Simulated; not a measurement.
TaAgO$_{2}$: single-point calculation (part 1 of 2)

TaAgO$_{2}$ (R-3m, 4 atoms in the cell), computed with DFT PBE+U+J, scalar-relativistic, plane waves, PAW, U = 4 eV, J = 0.9 eV on Ta atom 2 d, spin-polarised.

The structure was built on a prototype by a generator; it need not be a known phase. It belongs to a series of runs on one base structure; here: random orbitals: pairs, high filling. Figures and captions count atoms from 1; the log counts them from 0 in places.

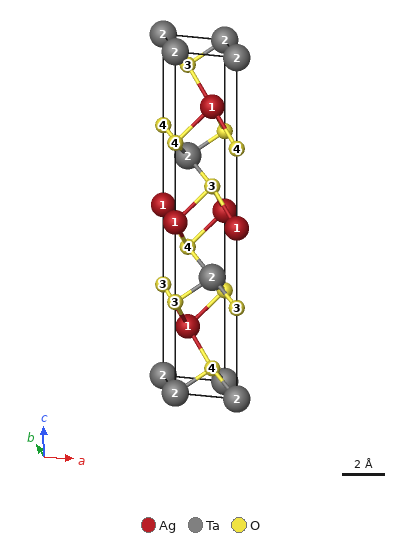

**Figure 1.** The structure as given in the input (ball-and-stick view of the cell 3 times as large as that of the calculation, set on its symmetry axes, seen slightly off an axis; atoms are numbered from 1 in the order of the input). An atom can appear more than once, as a periodic image. Near neighbours in the periodic cell (some may lie outside the picture): Ag has 6 O at 2.50 Å; Ta has 6 O at 2.15 Å; O has 3 Ag at 2.50 Å and 3 Ta at 2.15 Å.

### Key numbers

| quantity | value |
| --- | --- |
| outcome | converged |
| space group (tolerance 0.01 Å) | R-3m (166) |
| electrons treated | 44 |
| free energy | −18654.0671 eV |
| Fermi energy | 16.793 eV |
| gap on the k-point mesh | none (metallic) |
| net moment of the cell | 1.78 μB |
| integrated absolute moment | 1.78 μB |
| pressure | 13.81 GPa |
| largest force (length of the vector) | 0.951 eV/Å |
| hardware | 2 threads of Arm Neoverse N1, 16 GiB of memory available, shared host |
| wall time | 75 s (CPU time 2.5 min) |
| peak memory | 0.58 GiB |

### Remarks

Warnings of the run: the typed occupations were not kept; the occupation matrices lower the symmetry. Spin–orbit coupling is left out, which matters for Ta.

### The input
```yaml
crystal:
  lattice:
    - [1.57779101, 0.91093807, 5.72798346]
    - [-1.57779101, 0.91093807, 5.72798346]
    - [0.0, -1.82187613, 5.72798346]
  atoms:
    - { symbol: Ag, position: [0.5, 0.5, 0.5] }
    - { symbol: Ta, position: [0.0, 0.0, 0.0], spin: 2.0 }
    - { symbol: O, position: [0.2667, 0.2667, 0.2667] }
    - { symbol: O, position: [0.7333, 0.7333, 0.7333] }
basis:
  ecutwfc: 420
  ecutrho_ratio: 4
kpoints:
  mp_grid: { grid: [7, 7, 7] }
hamiltonian:
  xc: pbe
  hubbard:
    sites:
      - { site: 1, l: d, u: 4.0, j: 0.9, starting_ns: [{ spin: up, occupation_matrix: s1up }, { spin: down, occupation_matrix: s1down }] }
    occupation_matrices:
      s1up:
        matrix:
          - [0.495, 0.0, 0.0, -0.475, 0.0]
          - [0.0, 0.02, 0.0, 0.0, 0.0]
          - [0.0, 0.0, 0.97, 0.0, 0.0]
          - [-0.475, 0.0, 0.0, 0.495, 0.0]
          - [0.0, 0.0, 0.0, 0.0, 0.02]
      s1down:
        matrix:
          - [0.02, 0.0, 0.0, 0.0, 0.0]
          - [0.0, 0.02, 0.0, 0.0, 0.0]
          - [0.0, 0.0, 0.02, 0.0, 0.0]
          - [0.0, 0.0, 0.0, 0.02, 0.0]
          - [0.0, 0.0, 0.0, 0.0, 0.02]
    ns_hold: { iters: 12 }
scf:
  occupations: { method: gaussian, width: 0.05 }
  lower_state_search: "off"
  max_iter: 150
output:
  forces: true
  stress: true
  eigenvalues: true
  populations: true
  hubbard: { sites: [{ site: 1, l: d }] }
magnetization:
  spin_polarized: true
```

Launched with:
```bash
dft run input.yaml --threads 2 --pin off --max-ram 3072MiB --backend cpu --events-out ev --progress --plain --runs-dir out
```

### Output
```
Warning: crystal.symmetry: narrowed to the stabiliser of the occupation matrices — unitary ops 12 → 4; lowered by the specified shell (site 1, l: d); largest admitted image defect 4.4e-16, smallest excluded 7.1e-1 — at a splitting's scale: the group the occupation matrices' own texture admits
basis.fft_grid_basis auto: the FFT boxes are laid along the combinations [[1, 0, -1], [0, 1, -1], [0, 0, 1]] of the cell's own vectors, 3.156, 3.156 and 6.011 Å long. The dense box has 24×24×45 points. Along the cell's own vectors, as sized, it would have 45×45×45, 3.52 times as many. Of the 12 symmetry operations that the crystal satisfies within crystal.symmetry.tolerance (time reversal apart; of a slab, those that keep its plane) the dense box along the cell's own vectors carries 12, and the one as laid loses 8 of those. basis.fft_grid_basis: typed keeps the cell's own vectors: state it where this run's energies or levels are differenced outside the engine with another run's, or held beside a run that keeps those vectors.
Ag: projections on atomic orbitals take those of the free atom [Ar 3d10] 4s2 4p6 4d10 5s1, of charge +0.00 (hamiltonian.pseudopotentials.projection_atoms); the dataset's partial waves leave at most 1.2e-5 of an orbital's norm unspanned inside its sphere
Ta: projections on atomic orbitals take those of the free atom [Kr 4d10 4f14] 5s2 5p6 5d3 6s2, of charge +0.00 (hamiltonian.pseudopotentials.projection_atoms); the dataset's partial waves leave at most 6.0e-5 of an orbital's norm unspanned inside its sphere
O: projections on atomic orbitals take those of the free atom [He] 2s2 2p4, of charge +0.00 (hamiltonian.pseudopotentials.projection_atoms); the dataset's partial waves leave at most 1.9e-8 of an orbital's norm unspanned inside its sphere
Engine: dft, aarch64-unknown-linux-gnu
Pseudopotentials: kind: paw
Pseudopotential: Ag, paw, valence charge 19, recommended cutoff 420 eV (normal), Ag.paw
Pseudopotential: Ta, paw, valence charge 13, recommended cutoff 420 eV (normal), Ta.paw
Pseudopotential: O, paw, valence charge 6, recommended cutoff 420 eV (normal), O.paw
Functional definition: PBE
  parameter kappa = 0.804
  parameter beta = 0.06672455060314922
  exchange = pbe_x(kappa = kappa, mu = beta*pi^2/3)
  correlation = pbe_c(beta = beta)
Crystal: 4 atoms, lattice volume = 49.396 Å³
Basis set: ecut = 420 eV, 967 PW (Γ), FFT grids on a1−a3, a2−a3, a3, exchange–correlation on 48×48×90 points (8 copies of the dense FFT grid, shifted against one another)
Bands: 28, of which v1, the nominal top of the filled ones, is band 22 counted from 1 (21 counted from 0)
Symmetry: 4 space group operations
k-points: 100 of 343
Non-local potential: Ag, projectors of the file, l = 0: 3, l = 1: 2, l = 2: 2, l = 3: 1
Non-local potential: Ta, projectors of the file, l = 0: 3, l = 1: 2, l = 2: 2, l = 3: 1
Non-local potential: O, projectors of the file, l = 0: 2, l = 1: 2, l = 2: 1
PAW form: soft (Blöchl's): semilocal exchange-correlation on the pseudo side does not see the compensation charge
PAW one-centre angular grid: Ag, 590 points (default); XC on 64 Gauss nodes
PAW one-centre angular grid: Ta, 590 points (default); XC on 64 Gauss nodes
PAW one-centre angular grid: O, 110 points (default); XC on 64 Gauss nodes
Initial density: superposition of atomic densities (chi_scale 0.1, normalization cell, long waves kept (reshape's long-wave potential 0.08 eV rms))
Starting moments: Σ|m| = 2 μB on 1 of 4 sites
Initial wavefunctions: pseudopotential atomic-orbital guess
Functional: x = pbe(κ = 0.804, μ = 0.2195149727645171), c = pbe(β = 0.06672455060314922)
iter 1 solved again at ethr=2.94e-3 eV; its pass at ethr=3.10e-3 eV (dr2=1.30e0 eV) is discarded
```
